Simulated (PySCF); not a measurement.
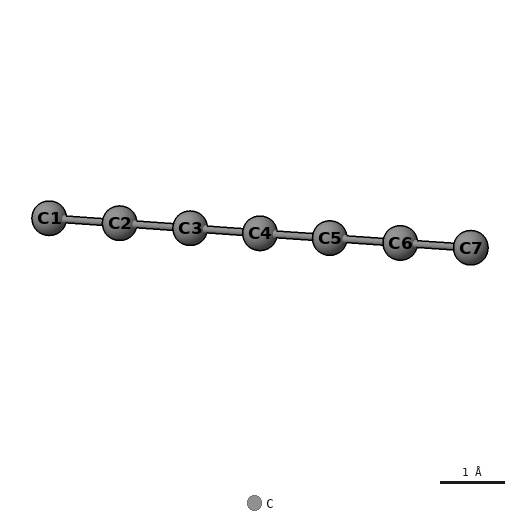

Atoms carry their numbers in the input. The computed structure is the end point of a PBE0-D3(BJ)/def2-SVP optimisation. No frequency run is at hand to confirm it as a minimum.

Question: Describe the coordination of atom 3.

Answer: C3 has 2 neighbours (C2 at 1.29, C4 at 1.28 Å); the arrangement is linear.

Question: How are the neighbours of atom 2 arranged?

Answer: C2 has 2 neighbours (C1 at 1.29, C3 at 1.29 Å); the arrangement is linear.

Question: Describe the coordination of atom 4.

Answer: C4 has 2 neighbours (C3 at 1.28, C5 at 1.28 Å); the arrangement is linear.

Timing: the PBE0-D3(BJ)/def2-SVP geometry optimisation behind this took 37 s (wall time) on one thread of Intel Xeon Platinum 8375C. Shared host.
